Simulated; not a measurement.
Molecular dynamics of CH$_{5}$ClSn (part 1 of 5)

CH$_{5}$ClSn, computed with RHF/def2-SVP.

It belongs to a series of runs on one base structure; here: dynamics from the highest image of the converged band. Figures and captions count atoms from 1; the log counts them from 0 in places.

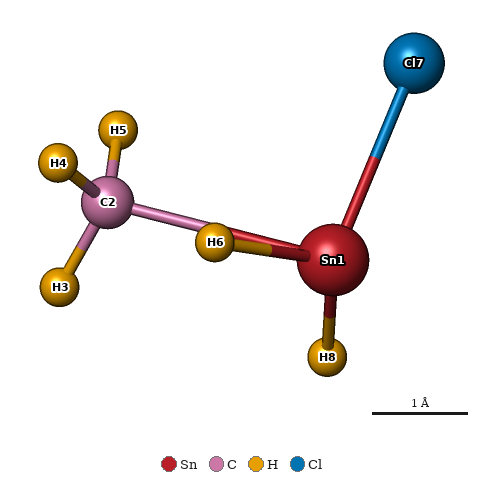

The starting structure (ball-and-stick view, seen at a tilt; atoms are numbered from 1 in the order of the input). Sticks mark near contacts. Bond lengths as drawn: Cl–Sn 2.38 Å, C–H 1.09 Å, C–Sn 2.46 Å and H–Sn 1.69 Å.

## The input
```yaml
crystal:
  periodic: [false, false, false]
  atoms:
    - { symbol: Sn, position_ang: [0.318945, -0.152956, -0.439041] }
    - { symbol: C, position_ang: [1.156034, -0.040552, 1.869845] }
    - { symbol: H, position_ang: [0.867834, -0.978044, 2.34098] }
    - { symbol: H, position_ang: [2.209005, 0.170528, 2.041489] }
    - { symbol: H, position_ang: [0.550967, 0.799486, 2.207987] }
    - { symbol: H, position_ang: [1.860243, -0.346186, 0.229941] }
    - { symbol: Cl, position_ang: [-0.365646, 2.119906, -0.560893] }
    - { symbol: H, position_ang: [-1.054582, -1.025383, 0.024891] }
basis:
  gaussian: { orbitals: def2-SVP }
hamiltonian:
  xc: hf
md:
  timestep: 0.5
  n_steps: 200
  ensemble: nve
  temperature: 100.0
  initial_velocities: maxwell_boltzmann
  seed: 6822
```

Machine: 1 thread of Arm Neoverse V1, 24 GiB of memory available, shared host.

Launched with:
```bash
dft run input.yaml --threads 1 --pin off --max-ram 2048MiB --backend cpu --events-out ev --progress --plain --runs-dir out
```

## Log
```
Engine: dft, aarch64-unknown-linux-gnu
Functional definition: HF
  exchange = exact_x
  correlation = 0
978 factors; integrals over basis functions are off by at most 4.1e-4 eV
mean field evaluation 1: about -19408.9159 eV, gradient 2.6e1 eV
mean field evaluation 2: about -19409.0013 eV, gradient 2.6e1 eV
mean field evaluation 4: about -19411.3850 eV, gradient 2.5e0 eV
mean field evaluation 8: about -19411.4355 eV, gradient 1.2e-1 eV
mean field -19411.43564436 eV, -713.3571023865 hartree, gradient 2.2e-5 eV, S^2 0.000000; 0 other end points of the search recorded, 0 dependent functions left out
the calculation of the forces begins
reference -19411.43564436 eV, -713.3571023865 hartree; 25, 25 occupied and 58, 58 virtual orbitals, 978 factors
md step     0: t =     0.00 fs  T =   100.0 K  F+E_penalty+E_count = -19411.43564436 eV  E_kin = 0.077556 eV  conserved = -19411.35808836 eV  (36 SCF iters)
these checks for a lower state are left out or cut short: starts, cluster_reference, orbital_swaps, neighbouring_geometries, increment
978 factors; integrals over basis functions are off by at most 3.7e-4 eV
mean field evaluation 16: about -19411.4334 eV, gradient 1.6e-3 eV
mean field -19411.43336657 eV, -713.3570186792 hartree, gradient 1.2e-5 eV, S^2 0.000000; 0 other end points of the search recorded, 0 dependent functions left out
the calculation of the forces begins
reference -19411.43336657 eV, -713.3570186792 hartree; 25, 25 occupied and 58, 58 virtual orbitals, 978 factors
md step     1: t =     0.50 fs  T =    97.1 K  F+E_penalty+E_count = -19411.43336657 eV  E_kin = 0.075319 eV  conserved = -19411.35804790 eV  (30 SCF iters)
[... from here on the SCF iterations and repeated set-up lines of each step are left out, up to the last step ...]
md step     2: t =     1.00 fs  T =    89.3 K  F+E_penalty+E_count = -19411.42719542 eV  E_kin = 0.069268 eV  conserved = -19411.35792695 eV  (29 SCF iters)
md step     3: t =     1.50 fs  T =    79.0 K  F+E_penalty+E_count = -19411.41903344 eV  E_kin = 0.061268 eV  conserved = -19411.35776577 eV  (30 SCF iters)
md step     4: t =     2.00 fs  T =    69.3 K  F+E_penalty+E_count = -19411.41139493 eV  E_kin = 0.053771 eV  conserved = -19411.35762428 eV  (28 SCF iters)
md step     5: t =     2.50 fs  T =    63.1 K  F+E_penalty+E_count = -19411.40648060 eV  E_kin = 0.048925 eV  conserved = -19411.35755608 eV  (28 SCF iters)
md step     6: t =     3.00 fs  T =    61.6 K  F+E_penalty+E_count = -19411.40535446 eV  E_kin = 0.047772 eV  conserved = -19411.35758291 eV  (28 SCF iters)
md step     7: t =     3.50 fs  T =    64.4 K  F+E_penalty+E_count = -19411.40761093 eV  E_kin = 0.049927 eV  conserved = -19411.35768391 eV  (28 SCF iters)
md step     8: t =     4.00 fs  T =    69.5 K  F+E_penalty+E_count = -19411.41168876 eV  E_kin = 0.053881 eV  conserved = -19411.35780762 eV  (29 SCF iters)
md step     9: t =     4.50 fs  T =    74.5 K  F+E_penalty+E_count = -19411.41565777 eV  E_kin = 0.057760 eV  conserved = -19411.35789754 eV  (29 SCF iters)
md step    10: t =     5.00 fs  T =    77.6 K  F+E_penalty+E_count = -19411.41809345 eV  E_kin = 0.060177 eV  conserved = -19411.35791609 eV  (28 SCF iters)
md step    11: t =     5.50 fs  T =    78.4 K  F+E_penalty+E_count = -19411.41867181 eV  E_kin = 0.060816 eV  conserved = -19411.35785580 eV  (28 SCF iters)
md step    12: t =     6.00 fs  T =    78.1 K  F+E_penalty+E_count = -19411.41830470 eV  E_kin = 0.060569 eV  conserved = -19411.35773584 eV  (28 SCF iters)
md step    13: t =     6.50 fs  T =    79.0 K  F+E_penalty+E_count = -19411.41885483 eV  E_kin = 0.061264 eV  conserved = -19411.35759065 eV  (28 SCF iters)
md step    14: t =     7.00 fs  T =    84.0 K  F+E_penalty+E_count = -19411.42260414 eV  E_kin = 0.065148 eV  conserved = -19411.35745656 eV  (28 SCF iters)
md step    15: t =     7.50 fs  T =    95.8 K  F+E_penalty+E_count = -19411.43168143 eV  E_kin = 0.074320 eV  conserved = -19411.35736164 eV  (28 SCF iters)
md step    16: t =     8.00 fs  T =   116.4 K  F+E_penalty+E_count = -19411.44761599 eV  E_kin = 0.090297 eV  conserved = -19411.35731943 eV  (28 SCF iters)
md step    17: t =     8.50 fs  T =   146.7 K  F+E_penalty+E_count = -19411.47112172 eV  E_kin = 0.113795 eV  conserved = -19411.35732665 eV  (28 SCF iters)
md step    18: t =     9.00 fs  T =   186.7 K  F+E_penalty+E_count = -19411.50215423 eV  E_kin = 0.144791 eV  conserved = -19411.35736368 eV  (28 SCF iters)
md step    19: t =     9.50 fs  T =   235.7 K  F+E_penalty+E_count = -19411.54023004 eV  E_kin = 0.182831 eV  conserved = -19411.35739877 eV  (28 SCF iters)
md step    20: t =    10.00 fs  T =   293.4 K  F+E_penalty+E_count = -19411.58493787 eV  E_kin = 0.227541 eV  conserved = -19411.35739638 eV  (29 SCF iters)
md step    21: t =    10.50 fs  T =   360.0 K  F+E_penalty+E_count = -19411.63650759 eV  E_kin = 0.279179 eV  conserved = -19411.35732901 eV  (28 SCF iters)
md step    22: t =    11.00 fs  T =   437.2 K  F+E_penalty+E_count = -19411.69624335 eV  E_kin = 0.339052 eV  conserved = -19411.35719099 eV  (28 SCF iters)
md step    23: t =    11.50 fs  T =   528.1 K  F+E_penalty+E_count = -19411.76660973 eV  E_kin = 0.409601 eV  conserved = -19411.35700832 eV  (36 SCF iters)
md step    24: t =    12.00 fs  T =   637.0 K  F+E_penalty+E_count = -19411.85082985 eV  E_kin = 0.493993 eV  conserved = -19411.35683645 eV  (39 SCF iters)
md step    25: t =    12.50 fs  T =   767.6 K  F+E_penalty+E_count = -19411.95203355 eV  E_kin = 0.595289 eV  conserved = -19411.35674434 eV  (36 SCF iters)
md step    26: t =    13.00 fs  T =   922.5 K  F+E_penalty+E_count = -19412.07221057 eV  E_kin = 0.715423 eV  conserved = -19411.35678722 eV  (35 SCF iters)
md step    27: t =    13.50 fs  T =  1101.6 K  F+E_penalty+E_count = -19412.21136990 eV  E_kin = 0.854386 eV  conserved = -19411.35698418 eV  (34 SCF iters)
md step    28: t =    14.00 fs  T =  1302.2 K  F+E_penalty+E_count = -19412.36724610 eV  E_kin = 1.009935 eV  conserved = -19411.35731127 eV  (35 SCF iters)
md step    29: t =    14.50 fs  T =  1518.8 K  F+E_penalty+E_count = -19412.53565488 eV  E_kin = 1.177941 eV  conserved = -19411.35771381 eV  (34 SCF iters)
md step    30: t =    15.00 fs  T =  1744.8 K  F+E_penalty+E_count = -19412.71131323 eV  E_kin = 1.353184 eV  conserved = -19411.35812914 eV  (34 SCF iters)
md step    31: t =    15.50 fs  T =  1973.1 K  F+E_penalty+E_count = -19412.88877888 eV  E_kin = 1.530270 eV  conserved = -19411.35850844 eV  (33 SCF iters)
md step    32: t =    16.00 fs  T =  2197.6 K  F+E_penalty+E_count = -19413.06318650 eV  E_kin = 1.704360 eV  conserved = -19411.35882679 eV  (34 SCF iters)
md step    33: t =    16.50 fs  T =  2413.1 K  F+E_penalty+E_count = -19413.23061561 eV  E_kin = 1.871533 eV  conserved = -19411.35908271 eV  (33 SCF iters)
md step    34: t =    17.00 fs  T =  2615.9 K  F+E_penalty+E_count = -19413.38809357 eV  E_kin = 2.028803 eV  conserved = -19411.35929063 eV  (32 SCF iters)
md step    35: t =    17.50 fs  T =  2803.0 K  F+E_penalty+E_count = -19413.53334895 eV  E_kin = 2.173878 eV  conserved = -19411.35947098 eV  (32 SCF iters)
md step    36: t =    18.00 fs  T =  2971.8 K  F+E_penalty+E_count = -19413.66446736 eV  E_kin = 2.304825 eV  conserved = -19411.35964211 eV  (32 SCF iters)
md step    37: t =    18.50 fs  T =  3120.0 K  F+E_penalty+E_count = -19413.77958376 eV  E_kin = 2.419770 eV  conserved = -19411.35981409 eV  (33 SCF iters)
md step    38: t =    19.00 fs  T =  3245.0 K  F+E_penalty+E_count = -19413.87670982 eV  E_kin = 2.516725 eV  conserved = -19411.35998478 eV  (33 SCF iters)
md step    39: t =    19.50 fs  T =  3344.2 K  F+E_penalty+E_count = -19413.95375826 eV  E_kin = 2.593618 eV  conserved = -19411.36014003 eV  (33 SCF iters)
md step    40: t =    20.00 fs  T =  3415.0 K  F+E_penalty+E_count = -19414.00878040 eV  E_kin = 2.648527 eV  conserved = -19411.36025350 eV  (33 SCF iters)
md step    41: t =    20.50 fs  T =  3455.7 K  F+E_penalty+E_count = -19414.04039267 eV  E_kin = 2.680100 eV  conserved = -19411.36029252 eV  (37 SCF iters)
md step    42: t =    21.00 fs  T =  3466.0 K  F+E_penalty+E_count = -19414.04829381 eV  E_kin = 2.688064 eV  conserved = -19411.36022966 eV  (37 SCF iters)
md step    43: t =    21.50 fs  T =  3447.4 K  F+E_penalty+E_count = -19414.03370226 eV  E_kin = 2.673644 eV  conserved = -19411.36005833 eV  (37 SCF iters)
md step    44: t =    22.00 fs  T =  3403.6 K  F+E_penalty+E_count = -19413.99949241 eV  E_kin = 2.639695 eV  conserved = -19411.35979697 eV  (37 SCF iters)
md step    45: t =    22.50 fs  T =  3340.0 K  F+E_penalty+E_count = -19413.94988719 eV  E_kin = 2.590391 eV  conserved = -19411.35949569 eV  (37 SCF iters)
md step    46: t =    23.00 fs  T =  3262.8 K  F+E_penalty+E_count = -19413.88968440 eV  E_kin = 2.530464 eV  conserved = -19411.35922022 eV  (37 SCF iters)
md step    47: t =    23.50 fs  T =  3177.3 K  F+E_penalty+E_count = -19413.82324844 eV  E_kin = 2.464221 eV  conserved = -19411.35902707 eV  (40 SCF iters)
md step    48: t =    24.00 fs  T =  3087.7 K  F+E_penalty+E_count = -19413.75364809 eV  E_kin = 2.394708 eV  conserved = -19411.35893973 eV  (36 SCF iters)
md step    49: t =    24.50 fs  T =  2995.7 K  F+E_penalty+E_count = -19413.68229528 eV  E_kin = 2.323354 eV  conserved = -19411.35894082 eV  (35 SCF iters)
md step    50: t =    25.00 fs  T =  2901.4 K  F+E_penalty+E_count = -19413.60920723 eV  E_kin = 2.250223 eV  conserved = -19411.35898410 eV  (36 SCF iters)
md step    51: t =    25.50 fs  T =  2804.0 K  F+E_penalty+E_count = -19413.53371967 eV  E_kin = 2.174702 eV  conserved = -19411.35901725 eV  (36 SCF iters)
md step    52: t =    26.00 fs  T =  2702.9 K  F+E_penalty+E_count = -19413.45530146 eV  E_kin = 2.096298 eV  conserved = -19411.35900356 eV  (35 SCF iters)
md step    53: t =    26.50 fs  T =  2598.4 K  F+E_penalty+E_count = -19413.37413775 eV  E_kin = 2.015205 eV  conserved = -19411.35893240 eV  (36 SCF iters)
md step    54: t =    27.00 fs  T =  2491.7 K  F+E_penalty+E_count = -19413.29131341 eV  E_kin = 1.932496 eV  conserved = -19411.35881736 eV  (36 SCF iters)
md step    55: t =    27.50 fs  T =  2385.3 K  F+E_penalty+E_count = -19413.20861683 eV  E_kin = 1.849931 eV  conserved = -19411.35868569 eV  (36 SCF iters)
md step    56: t =    28.00 fs  T =  2281.6 K  F+E_penalty+E_count = -19413.12811323 eV  E_kin = 1.769546 eV  conserved = -19411.35856741 eV  (35 SCF iters)
md step    57: t =    28.50 fs  T =  2183.2 K  F+E_penalty+E_count = -19413.05166632 eV  E_kin = 1.693181 eV  conserved = -19411.35848563 eV  (34 SCF iters)
md step    58: t =    29.00 fs  T =  2091.5 K  F+E_penalty+E_count = -19412.98056195 eV  E_kin = 1.622111 eV  conserved = -19411.35845081 eV  (35 SCF iters)
md step    59: t =    29.50 fs  T =  2007.4 K  F+E_penalty+E_count = -19412.91533029 eV  E_kin = 1.556871 eV  conserved = -19411.35845920 eV  (35 SCF iters)
md step    60: t =    30.00 fs  T =  1930.6 K  F+E_penalty+E_count = -19412.85580421 eV  E_kin = 1.497311 eV  conserved = -19411.35849306 eV  (36 SCF iters)
md step    61: t =    30.50 fs  T =  1860.4 K  F+E_penalty+E_count = -19412.80140350 eV  E_kin = 1.442879 eV  conserved = -19411.35852459 eV  (36 SCF iters)
md step    62: t =    31.00 fs  T =  1796.2 K  F+E_penalty+E_count = -19412.75157983 eV  E_kin = 1.393056 eV  conserved = -19411.35852386 eV  (35 SCF iters)
md step    63: t =    31.50 fs  T =  1737.9 K  F+E_penalty+E_count = -19412.70629703 eV  E_kin = 1.347828 eV  conserved = -19411.35846920 eV  (36 SCF iters)
md step    64: t =    32.00 fs  T =  1686.5 K  F+E_penalty+E_count = -19412.66637571 eV  E_kin = 1.308017 eV  conserved = -19411.35835862 eV  (37 SCF iters)
md step    65: t =    32.50 fs  T =  1644.4 K  F+E_penalty+E_count = -19412.63352559 eV  E_kin = 1.275309 eV  conserved = -19411.35821684 eV  (37 SCF iters)
md step    66: t =    33.00 fs  T =  1614.2 K  F+E_penalty+E_count = -19412.60997012 eV  E_kin = 1.251880 eV  conserved = -19411.35809019 eV  (34 SCF iters)
md step    67: t =    33.50 fs  T =  1598.5 K  F+E_penalty+E_count = -19412.59774498 eV  E_kin = 1.239717 eV  conserved = -19411.35802845 eV  (34 SCF iters)
md step    68: t =    34.00 fs  T =  1598.7 K  F+E_penalty+E_count = -19412.59794896 eV  E_kin = 1.239890 eV  conserved = -19411.35805943 eV  (33 SCF iters)
md step    69: t =    34.50 fs  T =  1614.5 K  F+E_penalty+E_count = -19412.61031881 eV  E_kin = 1.252146 eV  conserved = -19411.35817276 eV  (32 SCF iters)
md step    70: t =    35.00 fs  T =  1644.0 K  F+E_penalty+E_count = -19412.63336892 eV  E_kin = 1.275045 eV  conserved = -19411.35832430 eV  (40 SCF iters)
md step    71: t =    35.50 fs  T =  1684.7 K  F+E_penalty+E_count = -19412.66502409 eV  E_kin = 1.306562 eV  conserved = -19411.35846243 eV  (33 SCF iters)
md step    72: t =    36.00 fs  T =  1734.0 K  F+E_penalty+E_count = -19412.70336129 eV  E_kin = 1.344801 eV  conserved = -19411.35856071 eV  (33 SCF iters)
md step    73: t =    36.50 fs  T =  1790.1 K  F+E_penalty+E_count = -19412.74699418 eV  E_kin = 1.388361 eV  conserved = -19411.35863332 eV  (33 SCF iters)
md step    74: t =    37.00 fs  T =  1851.8 K  F+E_penalty+E_count = -19412.79487268 eV  E_kin = 1.436150 eV  conserved = -19411.35872250 eV  (33 SCF iters)
md step    75: t =    37.50 fs  T =  1917.1 K  F+E_penalty+E_count = -19412.84567081 eV  E_kin = 1.486804 eV  conserved = -19411.35886718 eV  (34 SCF iters)
md step    76: t =    38.00 fs  T =  1983.3 K  F+E_penalty+E_count = -19412.89721186 eV  E_kin = 1.538136 eV  conserved = -19411.35907619 eV  (33 SCF iters)
md step    77: t =    38.50 fs  T =  2046.3 K  F+E_penalty+E_count = -19412.94632642 eV  E_kin = 1.587004 eV  conserved = -19411.35932220 eV  (33 SCF iters)
md step    78: t =    39.00 fs  T =  2101.3 K  F+E_penalty+E_count = -19412.98923059 eV  E_kin = 1.629672 eV  conserved = -19411.35955874 eV  (32 SCF iters)
md step    79: t =    39.50 fs  T =  2143.6 K  F+E_penalty+E_count = -19413.02220101 eV  E_kin = 1.662458 eV  conserved = -19411.35974287 eV  (32 SCF iters)
md step    80: t =    40.00 fs  T =  2169.3 K  F+E_penalty+E_count = -19413.04223658 eV  E_kin = 1.682391 eV  conserved = -19411.35984538 eV  (32 SCF iters)
md step    81: t =    40.50 fs  T =  2176.1 K  F+E_penalty+E_count = -19413.04752861 eV  E_kin = 1.687677 eV  conserved = -19411.35985211 eV  (32 SCF iters)
md step    82: t =    41.00 fs  T =  2163.6 K  F+E_penalty+E_count = -19413.03772297 eV  E_kin = 1.677965 eV  conserved = -19411.35975795 eV  (32 SCF iters)
md step    83: t =    41.50 fs  T =  2133.3 K  F+E_penalty+E_count = -19413.01405109 eV  E_kin = 1.654489 eV  conserved = -19411.35956191 eV  (32 SCF iters)
md step    84: t =    42.00 fs  T =  2089.0 K  F+E_penalty+E_count = -19412.97937788 eV  E_kin = 1.620107 eV  conserved = -19411.35927046 eV  (32 SCF iters)
md step    85: t =    42.50 fs  T =  2036.2 K  F+E_penalty+E_count = -19412.93811247 eV  E_kin = 1.579206 eV  conserved = -19411.35890659 eV  (33 SCF iters)
md step    86: t =    43.00 fs  T =  1982.2 K  F+E_penalty+E_count = -19412.89585043 eV  E_kin = 1.537335 eV  conserved = -19411.35851515 eV  (34 SCF iters)
md step    87: t =    43.50 fs  T =  1934.7 K  F+E_penalty+E_count = -19412.85865313 eV  E_kin = 1.500491 eV  conserved = -19411.35816225 eV  (33 SCF iters)
md step    88: t =    44.00 fs  T =  1900.7 K  F+E_penalty+E_count = -19412.83201412 eV  E_kin = 1.474097 eV  conserved = -19411.35791675 eV  (32 SCF iters)
md step    89: t =    44.50 fs  T =  1885.0 K  F+E_penalty+E_count = -19412.81978455 eV  E_kin = 1.461959 eV  conserved = -19411.35782537 eV  (34 SCF iters)
md step    90: t =    45.00 fs  T =  1889.7 K  F+E_penalty+E_count = -19412.82343815 eV  E_kin = 1.465544 eV  conserved = -19411.35789387 eV  (34 SCF iters)
md step    91: t =    45.50 fs  T =  1913.3 K  F+E_penalty+E_count = -19412.84196838 eV  E_kin = 1.483884 eV  conserved = -19411.35808441 eV  (33 SCF iters)
md step    92: t =    46.00 fs  T =  1952.3 K  F+E_penalty+E_count = -19412.87245153 eV  E_kin = 1.514118 eV  conserved = -19411.35833311 eV  (34 SCF iters)
md step    93: t =    46.50 fs  T =  2001.7 K  F+E_penalty+E_count = -19412.91102201 eV  E_kin = 1.552446 eV  conserved = -19411.35857555 eV  (34 SCF iters)
md step    94: t =    47.00 fs  T =  2056.7 K  F+E_penalty+E_count = -19412.95387032 eV  E_kin = 1.595103 eV  conserved = -19411.35876757 eV  (33 SCF iters)
md step    95: t =    47.50 fs  T =  2113.4 K  F+E_penalty+E_count = -19412.99793736 eV  E_kin = 1.639043 eV  conserved = -19411.35889465 eV  (39 SCF iters)
md step    96: t =    48.00 fs  T =  2169.0 K  F+E_penalty+E_count = -19413.04116380 eV  E_kin = 1.682197 eV  conserved = -19411.35896635 eV  (34 SCF iters)
md step    97: t =    48.50 fs  T =  2222.1 K  F+E_penalty+E_count = -19413.08235818 eV  E_kin = 1.723355 eV  conserved = -19411.35900361 eV  (33 SCF iters)
md step    98: t =    49.00 fs  T =  2271.7 K  F+E_penalty+E_count = -19413.12086699 eV  E_kin = 1.761840 eV  conserved = -19411.35902682 eV  (34 SCF iters)
md step    99: t =    49.50 fs  T =  2317.3 K  F+E_penalty+E_count = -19413.15624724 eV  E_kin = 1.797199 eV  conserved = -19411.35904855 eV  (34 SCF iters)
md step   100: t =    50.00 fs  T =  2358.3 K  F+E_penalty+E_count = -19413.18807749 eV  E_kin = 1.829015 eV  conserved = -19411.35906285 eV  (33 SCF iters)
md step   101: t =    50.50 fs  T =  2394.3 K  F+E_penalty+E_count = -19413.21598897 eV  E_kin = 1.856934 eV  conserved = -19411.35905497 eV  (36 SCF iters)
md step   102: t =    51.00 fs  T =  2425.2 K  F+E_penalty+E_count = -19413.23986220 eV  E_kin = 1.880856 eV  conserved = -19411.35900611 eV  (33 SCF iters)
md step   103: t =    51.50 fs  T =  2451.4 K  F+E_penalty+E_count = -19413.26010090 eV  E_kin = 1.901199 eV  conserved = -19411.35890218 eV  (33 SCF iters)
md step   104: t =    52.00 fs  T =  2474.5 K  F+E_penalty+E_count = -19413.27784423 eV  E_kin = 1.919102 eV  conserved = -19411.35874267 eV  (32 SCF iters)
md step   105: t =    52.50 fs  T =  2496.8 K  F+E_penalty+E_count = -19413.29497932 eV  E_kin = 1.936435 eV  conserved = -19411.35854442 eV  (32 SCF iters)
md step   106: t =    53.00 fs  T =  2521.4 K  F+E_penalty+E_count = -19413.31387694 eV  E_kin = 1.955532 eV  conserved = -19411.35834453 eV  (31 SCF iters)
md step   107: t =    53.50 fs  T =  2551.3 K  F+E_penalty+E_count = -19413.33685026 eV  E_kin = 1.978659 eV  conserved = -19411.35819093 eV  (32 SCF iters)
md step   108: t =    54.00 fs  T =  2588.2 K  F+E_penalty+E_count = -19413.36546683 eV  E_kin = 2.007338 eV  conserved = -19411.35812893 eV  (31 SCF iters)
md step   109: t =    54.50 fs  T =  2632.6 K  F+E_penalty+E_count = -19413.39991801 eV  E_kin = 2.041731 eV  conserved = -19411.35818681 eV  (33 SCF iters)
md step   110: t =    55.00 fs  T =  2682.3 K  F+E_penalty+E_count = -19413.43865808 eV  E_kin = 2.080293 eV  conserved = -19411.35836537 eV  (33 SCF iters)
md step   111: t =    55.50 fs  T =  2733.3 K  F+E_penalty+E_count = -19413.47845282 eV  E_kin = 2.119815 eV  conserved = -19411.35863743 eV  (33 SCF iters)
md step   112: t =    56.00 fs  T =  2779.8 K  F+E_penalty+E_count = -19413.51484908 eV  E_kin = 2.155898 eV  conserved = -19411.35895137 eV  (33 SCF iters)
md step   113: t =    56.50 fs  T =  2815.7 K  F+E_penalty+E_count = -19413.54297762 eV  E_kin = 2.183733 eV  conserved = -19411.35924472 eV  (33 SCF iters)
```

Timing: the run behind this (8 atoms in its input) took 6.2 min of wall time on one thread of Arm Neoverse V1. The machine was shared, and the program was a development build.
